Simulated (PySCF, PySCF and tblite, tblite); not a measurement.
# C₄H₅BrO₂: telling isomers apart by computed NMR, part 4 of 4

PySCF and tblite. Atoms count from 0. Earlier steps stand in the parts before.

## 20. Boltzmann average, isomer B: properties at wB97X-D/pcSseg-1 in dichloromethane

Job settings and geometry (Å):

```
{"job": {"study": "conf", "smiles": "O=C/C(Br)=C\\CO", "search": {"seed": 124, "n_embed": 150, "ff_keep": 22, "window": 2.5, "nmax": 6, "temps": [250, 298.15, 350], "t_ref": 298.15, "order": 0.0005}, "level": {"nmr": {"xc": "wB97X-D", "basis": "pcSseg-1", "solvent": "dichloromethane"}, "sp": {"xc": "B3LYP", "basis": "def2-SVP", "solvent": "dichloromethane"}, "j": {"xc": "B3LYP", "basis": {"default": "6-31G*", "H": "pcJ-1"}, "nuclei": ["H", "F", "P", "Si", "B"]}}, "kind": "conf"}, "charge": 0, "multiplicity": 1}
O     -0.940029     1.742239     0.453434
C     -1.526444     0.688679     0.519914
C     -0.996680    -0.595848     0.066259
Br    -2.326802    -1.975492     0.032925
C      0.240699    -0.890125    -0.359611
C      1.452008    -0.005545    -0.400200
O      1.603564     0.921813     0.621484
H     -2.557886     0.632299     0.904494
H      0.417780    -1.889998    -0.735781
H      1.452543     0.483599    -1.393698
H      2.339870    -0.644157    -0.354335
H      0.842576     1.531849     0.619090
```

The program printed:

```text
conformer  sym    E(xTB)   E(DFT)   G(298.15 K)  weight  dipole/D
    1     C1      0.000    0.000    0.000   0.8808    2.464
    2     Cs      1.027    1.439    1.185   0.1192    1.246

mean shielding (ppm) by class
class atoms           250 K   298.15 K      350 K
  0 O  0           -285.413   -286.801   -288.286
  1 C  1             -15.69    -15.591    -15.485
  2 C  2             51.785     51.998     52.226
  3 Br 3           2027.571    2030.47   2033.574
  4 C  4             13.646     13.701     13.759
  5 C  5            119.847      119.7    119.543
  6 O  6            308.005    308.277    308.568
  7 H  7             22.165     22.168      22.17
  8 H  8             23.981     23.981     23.982
  9 H  9,10          26.855     26.838     26.821
 10 H  11            27.549     27.658     27.775
```

It took 1.7 min on 1 thread of Intel Xeon Platinum 8488C, shared host. This counts the runs that the step sums up.

The search (ETKDG and KDG, MMFF94s, GFN2-xTB) embedded 150 structures, kept 5 distinct ones after the force field and 4 after xTB; 2 were carried on (window 2.5 kcal/mol at the search's own energies). Energies: B3LYP/def2-SVP in dichloromethane with D3(BJ).

Conformer by conformer (298 K):

```
no.  group  mirror pair  ΔE xTB  ΔE DFT    ΔG  weight (%)  μ (D)  O0–C1–C2–Br3 (°)  C2–C4–C5–O6 (°)  C4–C5–O6–H11 (°)     A, B, C (GHz)
  1     C1          yes    0.00    0.00  0.00        88.1   2.46              -169               35               -60  3.74, 0.90, 0.74
  2     Cs           no    1.03    1.44  1.19        11.9   1.25               180             -180               180  2.86, 0.90, 0.69
```

Energies in kcal/mol. ΔG holds xTB vibrations and rotation, symmetry numbers and mirror pairs.

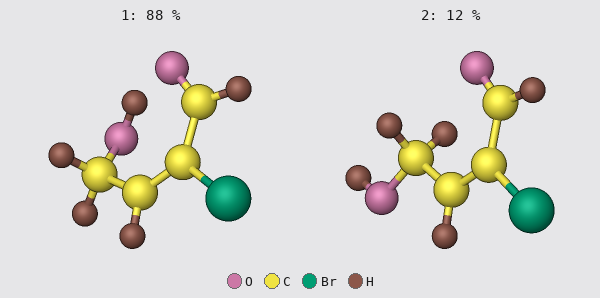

Conformers, most populated first.

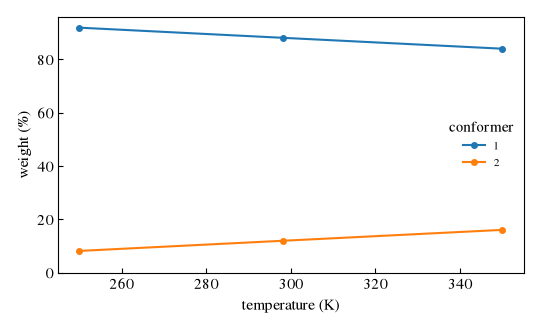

Weights against temperature.

How the weights hang on the way they are made:

```
                                  scheme    1   2  mean μ (D)
                         DFT free energy   88  12        2.32
            DFT energy, symmetry counted   96   4        2.41
                        DFT energy alone   92   8        2.37
            xTB energy, symmetry counted   92   8        2.37
                         xTB free energy   79  21        2.20
                   lowest conformer only  100   0        2.46
                           equal weights   50  50        1.85
conformers found from three starts alone  100   0        2.46
```

Shifts against references run at the same level (¹³C TMS 187.9, ¹H TMS 31.81 ppm of shielding), by class of atoms, at 298 K:

```
  atoms                                 environment       no. 1       no. 2     average
     C1                    aldehyde carbonyl carbon       203.8       201.2       203.4
     C4                  β carbon of a C=C–C=O unit       174.3       172.9       174.2
     C2                  α carbon of a C=C–C=O unit       136.5       130.9       135.9
     C5                 allylic sp3 CH2 bonded to O        67.7        71.5        68.2
     H7     hydrogen on an aldehyde carbonyl carbon        9.65        9.59        9.64
     H8    hydrogen on a β carbon of a C=C–C=O unit        7.83        7.82        7.83
H9, H10  hydrogen on an allylic sp3 CH2 bonded to O        4.92        5.36        4.97
    H11               hydrogen on an alcohol oxygen        4.49        1.64        4.15
     O0                             aldehyde oxygen  -282.5 (σ)  -318.8 (σ)  -286.8 (σ)
     O6                              alcohol oxygen   307.4 (σ)   314.5 (σ)   308.3 (σ)
    Br3                         bromine bonded to C    2021 (σ)    2097 (σ)    2030 (σ)
```

Couplings (Hz, B3LYP/6-31G*+pcJ-1; one pair named for each class), from conformers that hold 100 % of the weight:

```
  pair  bonds  no. 1  no. 2  average
H9–H10      2  -22.4  -27.1    -22.9
H9–H11      3    8.8    1.4      8.0
 H8–H9      3    6.4    4.9      6.2
 H7–H8      4    1.7    2.1      1.8
H8–H11      4   -1.0   -0.5     -1.0
```

Effective distances for nuclear Overhauser effects, ⟨r⁻⁶⟩^(−1/6) over all pairs of two classes (Å): H8···H9 2.49; H9···H11 2.49; H7···H11 3.60; H8···H11 3.65.

## 21. Shieldings, isomer B, conformer 1: B3LYP/pcSseg-1 in tetrahydrofuran

Job settings and geometry (Å):

```
{"job": {"xc": "B3LYP", "basis": "pcSseg-1", "solvent": "tetrahydrofuran", "kind": "nmr", "pop": false}, "charge": 0, "multiplicity": 1}
O     -0.940029     1.742239     0.453434
C     -1.526444     0.688679     0.519914
C     -0.996680    -0.595848     0.066259
Br    -2.326802    -1.975492     0.032925
C      0.240699    -0.890125    -0.359611
C      1.452008    -0.005545    -0.400200
O      1.603564     0.921813     0.621484
H     -2.557886     0.632299     0.904494
H      0.417780    -1.889998    -0.735781
H      1.452543     0.483599    -1.393698
H      2.339870    -0.644157    -0.354335
H      0.842576     1.531849     0.619090
```

The program printed:

```text
coarse grid: 50776 points
cycle   1  E = -2879.5595941093  dE = -1.215e-01  |g| = 1.199e+00  |ddm| = 3.366e+00
cycle   2  E = -2879.0441723706  dE =  5.154e-01  |g| = 1.920e+00  |ddm| = 2.650e+00
cycle   3  E = -2879.7016756055  dE = -6.575e-01  |g| = 4.331e-01  |ddm| = 2.263e+00
cycle   4  E = -2879.7316698153  dE = -2.999e-02  |g| = 1.605e-01  |ddm| = 3.932e-01
cycle   5  E = -2879.7357901841  dE = -4.120e-03  |g| = 3.535e-02  |ddm| = 1.372e-01
cycle   6  E = -2879.7359773451  dE = -1.872e-04  |g| = 8.548e-03  |ddm| = 2.653e-02
cycle   7  E = -2879.7359879367  dE = -1.059e-05  |g| = 2.733e-03  |ddm| = 1.026e-02
cycle   8  E = -2879.7359898045  dE = -1.868e-06  |g| = 8.609e-04  |ddm| = 3.279e-03
final grid: 107184 points
cycle   9  E = -2879.7359480484  dE =  3.605e-07  |g| = 1.535e-03  |ddm| = 2.222e-03
cycle  10  E = -2879.7359465547  dE =  1.494e-06  |g| = 2.924e-03  |ddm| = 3.303e-03
cycle  11  E = -2879.7359486053  dE = -2.051e-06  |g| = 2.151e-04  |ddm| = 2.222e-03
cycle  12  E = -2879.7359486143  dE = -8.945e-09  |g| = 4.348e-05  |ddm| = 2.116e-04
cycle  13  E = -2879.7359486146  dE = -3.383e-10  |g| = 4.967e-06  |ddm| = 3.576e-05
converged SCF energy = -2879.7359486146

GIAO shielding tensors (ppm)
atom      isotropic    diamagn.    paramagn.     s11        s22        s33       span
  0 O     -291.673     405.028    -696.701   -863.204   -340.363    328.548   1191.753
  1 C      -18.946     242.430    -261.376    -93.527    -38.398     75.087    168.613
  2 C       41.801     258.680    -216.879    -51.768     80.923     96.249    148.017
  3 Br    1947.605    3122.255   -1174.649   1434.212   1487.904   2920.699   1486.487
  4 C        9.128     255.633    -246.505   -111.668     11.949    127.102    238.770
  5 C      112.267     241.021    -128.753     88.077    108.409    140.316     52.239
  6 O      296.648     392.701     -96.053    251.844    289.851    348.250     96.406
  7 H       22.144      26.862      -4.718     18.315     21.200     26.918      8.603
  8 H       24.051      30.679      -6.628     19.782     21.341     31.028     11.246
  9 H       26.678      27.896      -1.218     22.337     26.458     31.238      8.901
 10 H       26.937      27.245      -0.309     21.898     27.106     31.806      9.907
 11 H       27.444      32.485      -5.042     16.094     24.373     41.864     25.771
```

Wall time 19 s (1 thread of Intel Xeon Platinum 8488C, shared host); peak memory 0.95 GiB.

This run: HOMO -7.31 eV, LUMO -2.64 eV; dipole 2.72 D.

## 22. Shieldings, isomer B, conformer 2: B3LYP/pcSseg-1 in tetrahydrofuran

Job settings and geometry (Å):

```
{"job": {"xc": "B3LYP", "basis": "pcSseg-1", "solvent": "tetrahydrofuran", "kind": "nmr", "pop": false}, "charge": 0, "multiplicity": 1}
O      1.211778    -1.188518     1.303037
C      1.800495    -0.335188     0.687216
C      1.150199     0.590376    -0.237154
Br     2.309508     1.841107    -1.079270
C     -0.161944     0.597934    -0.507015
C     -1.148592    -0.335966     0.096244
O     -2.421657    -0.038411    -0.420095
H      2.891301    -0.192642     0.780763
H     -0.584642     1.309439    -1.203451
H     -1.123007    -0.235522     1.193401
H     -0.852930    -1.373714    -0.127496
H     -3.069310    -0.639580    -0.039177
```

The program printed:

```text
coarse grid: 50776 points
cycle   1  E = -2879.5524502049  dE = -1.231e-01  |g| = 1.212e+00  |ddm| = 3.390e+00
cycle   2  E = -2878.9983430936  dE =  5.541e-01  |g| = 1.972e+00  |ddm| = 2.990e+00
cycle   3  E = -2879.6986673738  dE = -7.003e-01  |g| = 4.468e-01  |ddm| = 2.562e+00
cycle   4  E = -2879.7308953622  dE = -3.223e-02  |g| = 1.557e-01  |ddm| = 4.084e-01
cycle   5  E = -2879.7347428660  dE = -3.848e-03  |g| = 3.549e-02  |ddm| = 1.314e-01
cycle   6  E = -2879.7349451475  dE = -2.023e-04  |g| = 7.463e-03  |ddm| = 2.749e-02
cycle   7  E = -2879.7349524727  dE = -7.325e-06  |g| = 2.502e-03  |ddm| = 8.764e-03
final grid: 107184 points
cycle   8  E = -2879.7349376947  dE =  2.786e-06  |g| = 4.427e-03  |ddm| = 6.952e-03
cycle   9  E = -2879.7349269582  dE =  1.074e-05  |g| = 8.425e-03  |ddm| = 1.095e-02
cycle  10  E = -2879.7349419610  dE = -1.500e-05  |g| = 9.414e-04  |ddm| = 7.217e-03
cycle  11  E = -2879.7349421254  dE = -1.644e-07  |g| = 9.153e-05  |ddm| = 8.514e-04
cycle  12  E = -2879.7349421272  dE = -1.733e-09  |g| = 2.963e-05  |ddm| = 8.833e-05
cycle  13  E = -2879.7349421274  dE = -2.001e-10  |g| = 7.891e-06  |ddm| = 2.939e-05
converged SCF energy = -2879.7349421274

GIAO shielding tensors (ppm)
atom      isotropic    diamagn.    paramagn.     s11        s22        s33       span
  0 O     -329.212     406.112    -735.323   -954.177   -367.570    334.111   1288.288
  1 C      -16.527     240.971    -257.498    -93.559    -26.976     70.953    164.513
  2 C       47.688     259.652    -211.965    -46.455     90.589     98.929    145.384
  3 Br    2030.309    3122.122   -1091.814   1547.435   1605.456   2938.036   1390.601
  4 C       11.002     250.983    -239.980    -88.227      5.511    115.723    203.950
  5 C      108.298     244.017    -135.719     90.967     99.193    134.735     43.768
  6 O      305.645     385.925     -80.280    247.713    291.017    378.206    130.493
  7 H       22.208      26.491      -4.283     18.651     21.425     26.549      7.898
  8 H       24.108      30.653      -6.545     19.774     21.375     31.175     11.401
  9 H       26.331      30.047      -3.716     21.458     27.462     30.075      8.617
 10 H       26.330      30.136      -3.806     21.460     27.441     30.089      8.630
 11 H       30.240      29.220       1.020     20.429     26.512     43.779     23.350
```

Wall time 19 s (1 thread of Intel Xeon Platinum 8488C, shared host); peak memory 0.95 GiB.

Key values: HOMO -7.11 eV, LUMO -2.36 eV; dipole 1.10 D.

## 23. The ensemble, isomer B: properties at B3LYP/pcSseg-1 in tetrahydrofuran

Job settings and geometry (Å):

```
{"job": {"study": "conf", "smiles": "O=C/C(Br)=C\\CO", "search": {"seed": 124, "n_embed": 150, "ff_keep": 22, "window": 2.5, "nmax": 6, "temps": [250, 298.15, 350], "t_ref": 298.15, "order": 0.0005}, "level": {"nmr": {"xc": "B3LYP", "basis": "pcSseg-1", "solvent": "tetrahydrofuran"}, "change": "B3LYP/pcSseg-1; solvent tetrahydrofuran"}, "kind": "conf"}, "charge": 0, "multiplicity": 1}
O     -0.940029     1.742239     0.453434
C     -1.526444     0.688679     0.519914
C     -0.996680    -0.595848     0.066259
Br    -2.326802    -1.975492     0.032925
C      0.240699    -0.890125    -0.359611
C      1.452008    -0.005545    -0.400200
O      1.603564     0.921813     0.621484
H     -2.557886     0.632299     0.904494
H      0.417780    -1.889998    -0.735781
H      1.452543     0.483599    -1.393698
H      2.339870    -0.644157    -0.354335
H      0.842576     1.531849     0.619090
```

The program printed:

```text
conformer  sym    E(xTB)   E(DFT)   G(298.15 K)  weight  dipole/D
    1     C1      0.000    0.000    0.000   0.7816    2.716
    2     Cs      1.027    1.009    0.755   0.2184    1.105

mean shielding (ppm) by class
class atoms           250 K   298.15 K      350 K
  0 O  0           -298.175   -299.872   -301.474
  1 C  1            -18.527    -18.418    -18.315
  2 C  2             42.821     43.087     43.338
  3 Br 3           1961.929   1965.669   1969.198
  4 C  4              9.452      9.537      9.617
  5 C  5             111.58      111.4    111.231
  6 O  6            298.207    298.613    298.997
  7 H  7             22.155     22.158     22.161
  8 H  8             24.061     24.063     24.066
  9 H  9,10          26.725     26.703     26.683
 10 H  11            27.928     28.054     28.174
```

Run time: 38 s. Hardware: 1 thread of Intel Xeon Platinum 8488C, shared host. This counts the runs that the step sums up.

Against the first level, at 298 K (shieldings, ppm; largest changes first):

```
  atoms  wB97X-D/pcSseg-1 in dichloromethane  B3LYP/pcSseg-1 in tetrahydrofuran  change
    Br3                                 2030                               1966     -65
     O0                               -286.8                             -299.9   -13.1
     O6                                308.3                              298.6    -9.7
     C2                                 52.0                               43.1    -8.9
     C5                                119.7                              111.4    -8.3
     C4                                 13.7                                9.5    -4.2
     C1                                -15.6                              -18.4    -2.8
    H11                                27.66                              28.05   +0.40
H9, H10                                26.84                              26.70   -0.14
     H8                                23.98                              24.06   +0.08
```

Weights: from B3LYP/def2-SVP in dichloromethane energies 1: 88 %, 2: 12 %; from B3LYP/pcSseg-1 in tetrahydrofuran energies 1: 78 %, 2: 22 % (with a dispersion term where the level has one and the same thermal terms, so they don't follow from the SCF energies alone). Times: 1.7 min and 38 s.

## 24. The test of assignment

Job settings and geometry (Å):

```
{"job": {"study": "set", "relation": "E/Z isomers", "members": [{"smiles": "[O:1]=[CH:2]/[C:3]([Br:4])=[CH:5]/[CH2:6][OH:7]"}, {"smiles": "[O:1]=[CH:2]/[C:3]([Br:4])=[CH:5]\\[CH2:6][OH:7]"}], "charge": 0, "search": {"seed": 124, "n_embed": 150, "ff_keep": 22, "window": 2.5, "nmax": 6, "temps": [250, 298.15, 350], "t_ref": 298.15, "order": 0.0005}, "level": {"nmr": {"xc": "wB97X-D", "basis": "pcSseg-1", "solvent": "dichloromethane"}, "sp": {"xc": "B3LYP", "basis": "def2-SVP", "solvent": "dichloromethane"}, "j": {"xc": "B3LYP", "basis": {"default": "6-31G*", "H": "pcJ-1"}, "nuclei": ["H", "F", "P", "Si", "B"]}}, "dp4": {"C": [2.0, 10], "H": [0.2, 10]}, "second_levels": [{"nmr": {"xc": "B3LYP", "basis": "pcSseg-1", "solvent": "tetrahydrofuran"}, "wide": true, "change": "B3LYP/pcSseg-1; solvent tetrahydrofuran"}], "kind": "set"}, "charge": 0, "multiplicity": 1}
O      2.444039     0.972780    -1.172796
C      2.281616     0.511678    -0.074785
C      0.988675     0.025917     0.420306
Br     0.978598    -0.606489     2.213256
C     -0.123282     0.017581    -0.321854
C     -1.461798    -0.459356     0.128539
O     -2.457317    -0.374126    -0.849515
H      3.105791     0.419857     0.654519
H     -0.041994     0.383792    -1.338382
H     -1.399892    -1.520934     0.398532
H     -1.749734     0.086211     1.044221
H     -2.563503     0.542403    -1.128068
```

The program printed:

```text
isomer  G rel   conformers  SMILES
A     0.000      3   O=C/C(Br)=C/CO
B     2.516      2   O=C/C(Br)=C\CO

signals of isomer B at the second level: probabilities [0.00054, 0.99946]
```

The 2 candidates (E/Z isomers), with energies and dipoles from their ensembles above, at 298 K; shieldings at wB97X-D/pcSseg-1 in dichloromethane:

```
isomer          SMILES  conformers    ΔE    ΔG  μ rms (D)
     A  O=C/C(Br)=C/CO           3  0.00  0.00       4.07
     B  O=C/C(Br)=C\CO           2  1.66  2.52       2.35
```

Energies in kcal/mol.

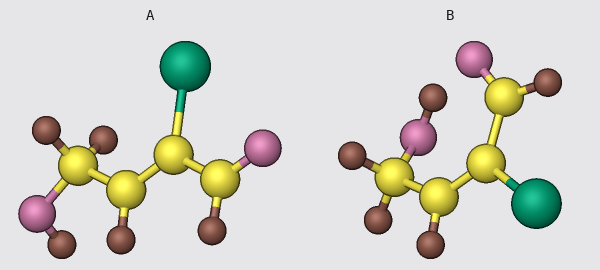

The leading conformer of each candidate.

The signals of isomer B, computed at a second level (B3LYP/pcSseg-1 in tetrahydrofuran), stand in for a spectrum. The test takes 4 C values, 4 H values (hydrogens on carbon alone). Each candidate's shieldings are matched to them by assigned atoms (like hydrogens of one group may swap) by a straight-line fit, or by a shift alone where signals are few or close (slope 1; a small slope inflates the errors), and the errors are weighed by Student-t tails (C: width 2.0 ppm, H: width 0.2 ppm).

```
candidate  C slope  C mean error  C largest  H slope  H mean error  H largest  P(C)  P(H)  P(all)
        A     0.98           3.5        4.8     0.98          0.10       0.20   0.2  25.7     0.1
        B     1.04           1.2        2.5     1.04          0.05       0.10  99.8  74.3    99.9
```

Errors in ppm, probabilities in per cent.

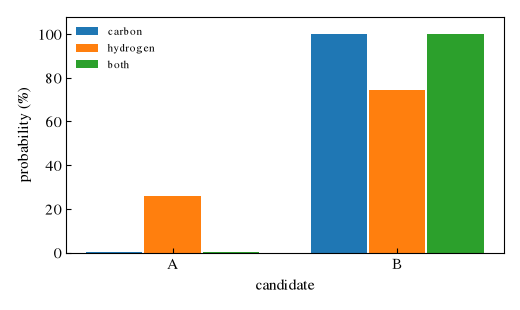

Probabilities for the signals of isomer B.

## 25. What came out

What follows sums up all 4 parts.

| quantity | value |
| --- | --- |
| conformers, isomer A | 3; the first in weight is no. 3 (C1), 90 % at 298 K |
| root-mean-square dipole, isomer A | 4.07 D |
| averaged ¹³C shifts, isomer A (wB97X-D/pcSseg-1 in dichloromethane) | 193.9, 175.3, 141.3, 69.5 ppm |
| averaged ¹H shifts, isomer A (wB97X-D/pcSseg-1 in dichloromethane) | 9.50, 7.94, 5.12, 1.84 ppm |
| conformers, isomer B | 2; the first in weight is no. 1 (C1), 88 % at 298 K |
| root-mean-square dipole, isomer B | 2.35 D |
| averaged ¹³C shifts, isomer B (wB97X-D/pcSseg-1 in dichloromethane) | 203.4, 174.2, 135.9, 68.2 ppm |
| averaged ¹H shifts, isomer B (wB97X-D/pcSseg-1 in dichloromethane) | 9.64, 7.83, 4.97, 4.15 ppm |
| lowest in free energy | isomer A |
| signals of B (B3LYP/pcSseg-1 in tetrahydrofuran) | best fit B, 100 % |

In words: At 298 K conformer 3 holds 90 % of the ensemble for isomer A (94 % at 250 K, 85 % at 350 K). xTB puts no. 1 lowest, DFT no. 3. Among conformers of isomer A over 5 %, C4 differs by 10.3 ppm, while the average moves by 0.9 ppm from 250 to 350 K. Among vicinal couplings, H9–H11 differs most between the conformers listed (9.4 for no. 3, 8.8 for no. 1, 1.6 for no. 2; average 9.1 Hz). Protons on O, N, S or Se exchange and bind to solvent, so their values hold for the lone molecule only. Spin-orbit coupling is left out, which matters at and beside the heavy atoms. Conformer 1 leads for isomer B with 88 % at 298 K, and its share goes from 92 % at 250 K to 84 % at 350 K. Among conformers of isomer B over 5 %, H11 differs by 2.85 ppm, while the average moves by 0.23 ppm from 250 to 350 K. Among vicinal couplings, H9–H11 differs most between the conformers listed (8.8 for no. 1, 1.4 for no. 2; average 8.0 Hz). Between wB97X-D/pcSseg-1 in dichloromethane and B3LYP/pcSseg-1 in tetrahydrofuran, Br3 of isomer B changes most, by 65 ppm of raw shielding; the energies behind both averages, dispersion terms included where typed, rank the same conformer first. The test names the right isomer, B, with 100 %. The stand-in spectrum is computed, so it shares geometries and errors with the candidates; a measured one would test harder.
